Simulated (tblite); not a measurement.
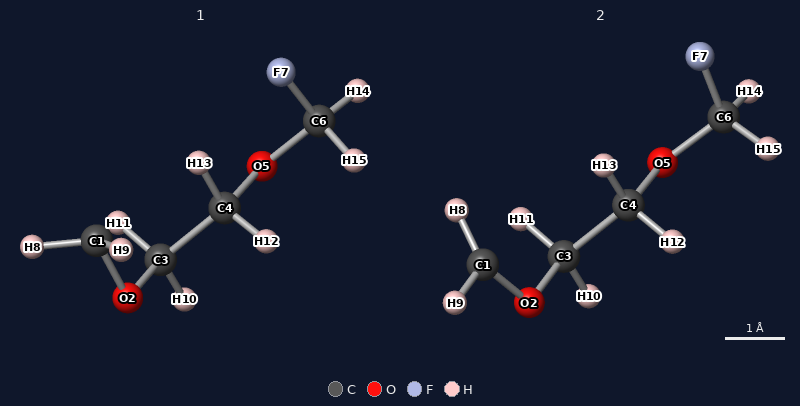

Two geometries of C$_{4}$H$_{8}$FO$_{2}$ (multiplicity 2), drawn at one scale. One is the start of a relaxation, the other its converged end. Style: ball-and-stick. Shown from a free direction.

All numbers below come from GFN2-xTB geometry optimisation, gas phase in tblite 0.8.0. 

Which geometry has the lower energy?

Answer. Structure 2 is the relaxed one. The largest move after the best rigid fit is that of H9, 1.47 Å. Largest moves by element: H 1.47 Å, C 0.50 Å, F 0.49 Å, O 0.14 Å. Among the contacts that change: O5–C6 1.413 → 1.364 Å, C1–H8 1.117 → 1.076 Å, C1–H9 1.111 → 1.071 Å, C4–H13 1.131 → 1.098 Å. Among the angles between lasting bonds that change: O2–C1–H8 108.4° → 119.2°, H8–C1–H9 110.9° → 121.2°, C1–O2–C3 106.6° → 116.1°. Over 93 geometry steps the energy falls by 102.9 kJ/mol. The run took 0.47 s on 1 thread of Arm Neoverse V1, on a shared host.
